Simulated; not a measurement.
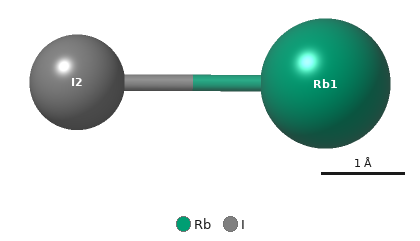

Fig. 1: The structure (ball-and-stick view, seen at a tilt; atoms are numbered from 1 in the order of the input). Sticks mark near contacts.

**Single-point calculation, with input and output: RbI**

RbI, computed with RPA (PBE)/def2-mTZVP, RKS.

A bond length was changed on purpose from its optimised value.

**The program's output**
```
Functional definition: PBE
  name "PBE"
  parameter kappa = 0.804
  parameter beta = 0.06672455060314922
  exchange = pbe_x(kappa = kappa, mu = beta*pi^2/3)
  correlation = pbe_c(beta = beta)
676 factors; integrals over basis functions are off by at most 3.1e-4 eV
mean field evaluation 1: about -8754.6275 eV, gradient 1.7e1 eV
mean field evaluation 2: about -8754.6273 eV, gradient 1.7e1 eV
mean field evaluation 4: about -8755.8998 eV, gradient 2.7e0 eV
mean field evaluation 8: about -8755.9345 eV, gradient 2.6e-1 eV
mean field evaluation 16: about -8741.7606 eV, gradient 1.6e1 eV
mean field -8755.93474661 eV, -321.7746669523 hartree, gradient 7.8e-6 eV, S^2 0.000000; 0 other end points of the search recorded, 0 dependent functions left out
4 core orbitals not correlated: weight in the atoms' cores, before any rotation towards them, 1.000 or more for the frozen orbitals, at most 0.000 for the correlated occupied ones
reference -8719.94901957 eV, -320.4522158755 hartree; 13, 13 occupied and 52, 52 virtual orbitals, 676 factors
Total energy: -8729.44293598 eV, -320.8011108684 hartree
```

This output came from the following input.

**The input**
```yaml
crystal:
  periodic: [false, false, false]
  atoms:
    - {symbol: Rb, position_ang: [0.000000, 0.000000, 0.158879]}
    - {symbol: I, position_ang: [0.000000, 0.000000, 3.176879]}
basis:
  gaussian:
    orbitals: def2-mTZVP
hamiltonian:
  xc: pbe
correlation:
  method: rpa
```

Launch command:
```bash
dft run molecule.yaml --threads 1 --pin off --max-ram 2610MiB --events-out events.jsonl --progress --plain --runs-dir runs
```

**Key numbers**

| quantity | value |
| --- | --- |
| outcome | converged |
| total energy | −320.801111 hartree |
| SCF energy | −321.774669 hartree |
| correlation energy | −0.348895 hartree |
| basis functions | 69 |
| SCF solution under orbital rotations | stable |
| hardware | 1 thread of AMD EPYC (Zen 5), 24 GiB of memory available, shared host |
| wall time | 1.1 s |
| peak memory | 0.16 GiB |
